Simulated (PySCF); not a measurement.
## Electronic structure of C$_{7}$H$_{10}$OSi (SMILES Cc1ccc(O[SiH3])cc1) in real space

```xyz
19

C    -3.2816    0.6771   -0.0096
C    -1.8070    0.4324   -0.1522
C    -1.2855   -0.8676   -0.1664
C     0.0804   -1.1035   -0.2668
C     0.9716   -0.0310   -0.3580
O     2.2927   -0.3112   -0.4578
Si    3.5808    0.7534   -0.5866
C     0.4713    1.2740   -0.3493
C    -0.9008    1.4926   -0.2482
H    -3.8701   -0.1529   -0.4274
H    -3.5688    0.7794    1.0506
H    -3.5887    1.6016   -0.5202
H    -1.9680   -1.7198   -0.0996
H     0.4824   -2.1184   -0.2810
H     4.7885   -0.1077   -0.6683
H     3.6519    1.6471    0.6083
H     3.4522    1.5950   -1.8142
H     1.1516    2.1271   -0.4261
H    -1.2736    2.5210   -0.2467
```

Geometry: PBE0-D3(BJ)/def2-SVP.

The calculation used PBE0/pcSseg-1, SCF density, gas phase, non-relativistic (PySCF 2.14.0).

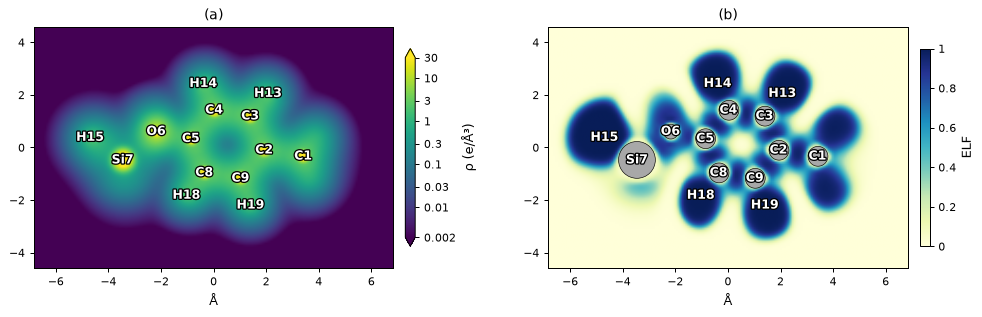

Figure 1. (a) total electron density; (b) ELF on the plane of atoms C3, C2 and C9. Grey discs cover the atomic cores in the ELF map.

Q: Read the bonding off the picture.

A: The plane passes through C, O, Si and H nuclei. C–O (1.35 Å): the density is about 2.3 e/Å³ at the midpoint, with its minimum of 1.9 e/Å³ about 0.5 Å from C; the ELF peaks at about 0.90 between the atoms: a polar covalent bond. C–C (1.39 Å): ρ at the midpoint is about 2.1 e/Å³; the ELF peaks at about 0.95 between the atoms, as expected for a covalent bond. Si–O (1.68 Å): the density is about 1 e/Å³ at the midpoint; the ELF peaks at about 0.85 between the atoms; a shared but strongly polarised pair. C–H (1.09 Å): the density is about 2 e/Å³ at the midpoint; the ELF climbs to about 1 towards the hydrogen, as it does in any bond to H; a covalent bond by its length. C–C (1.50 Å): the density is about 1.7 e/Å³ at the midpoint; the ELF peaks at about 0.95 between the atoms; a covalent bond. The ELF also peaks beside O6, away from the bonds: lone-pair regions.

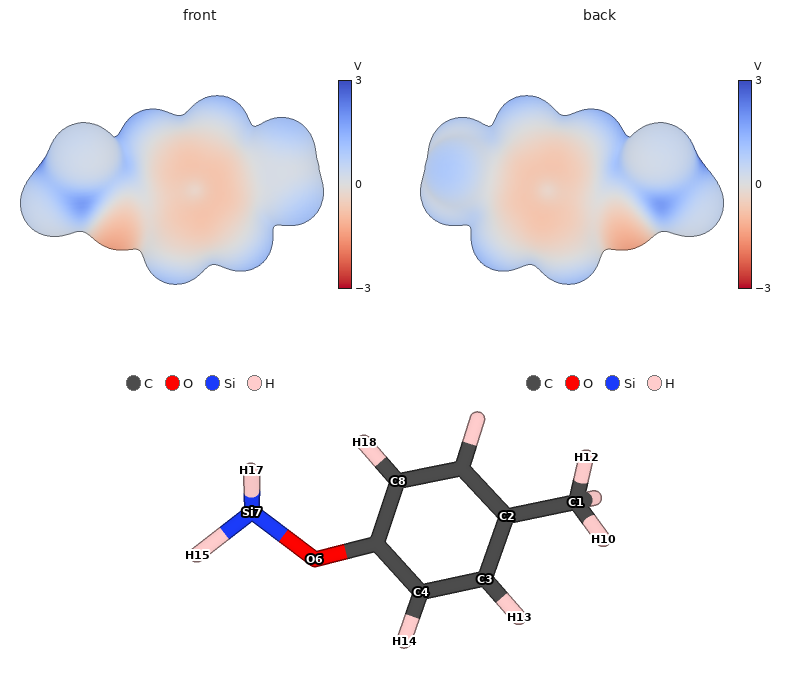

Figure 2. The molecular electrostatic potential painted on the density surface at 0.004 e/bohr³, seen from the front and from behind; red is negative and blue positive. The bare structure is drawn below in the same view.

Q: Which sites attract a positive test charge, and which a negative one?

A: A positive charge is drawn to the negative regions and a negative charge to the positive ones. The most negative region (about −1.2 V, or −28 kcal/mol for a unit charge) lies over O6, the most positive (about +2.4 V, or +55 kcal/mol for a unit charge) over Si7. O6 is a likely acceptor of a hydrogen bond.

Q: What dipole moment does the calculation give?

A: Its dipole moment is 0.86 D.

Timing: the PBE0/pcSseg-1 NMR shielding run behind this (19 atoms in its input) took 84 s of wall time on one thread of Arm Neoverse N1, with a peak memory of 0.97 GiB. The host was shared with other jobs, which can slow a run.
